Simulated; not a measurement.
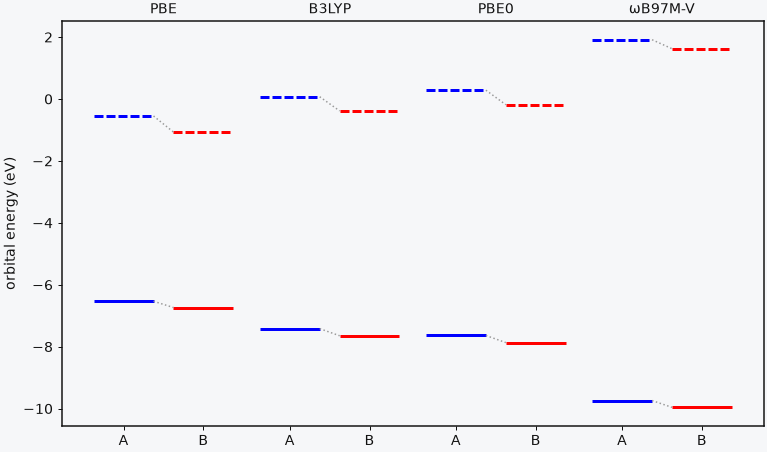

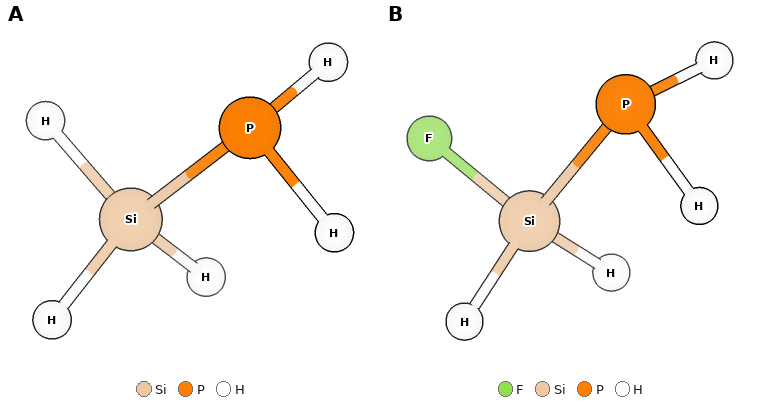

One change: A, SiPH₅ (SMILES [SiH3]P), becomes B, SiPH₄F (SMILES F[SiH2]P). H on Si is replaced by F. HOMO (solid) and LUMO (dashed) computed in def2-TZVPP at PBE0-D4/def2-TZVP geometries, both minima by their frequencies, gas phase. Empty levels above zero depend strongly on the basis.

> What does the change do to HOMO and LUMO?

PBE: the HOMO falls by 0.20 eV, the LUMO falls by 0.52 eV, and the separation goes from 5.98 to 5.67 eV. B3LYP: the HOMO falls by 0.23 eV, the LUMO falls by 0.46 eV, and the separation goes from 7.49 to 7.26 eV. PBE0: the HOMO falls by 0.23 eV, the LUMO falls by 0.47 eV, and the separation goes from 7.92 to 7.68 eV. ωB97M-V: the HOMO falls by 0.22 eV, the LUMO falls by 0.29 eV, and the separation goes from 11.65 to 11.58 eV.

> Do the functionals agree on the effect?

They agree on the direction for both levels; the HOMO shift lies between −0.23 and −0.20 eV and the LUMO shift between −0.52 and −0.29 eV, while the separations themselves differ by up to 5.9 eV between functionals.
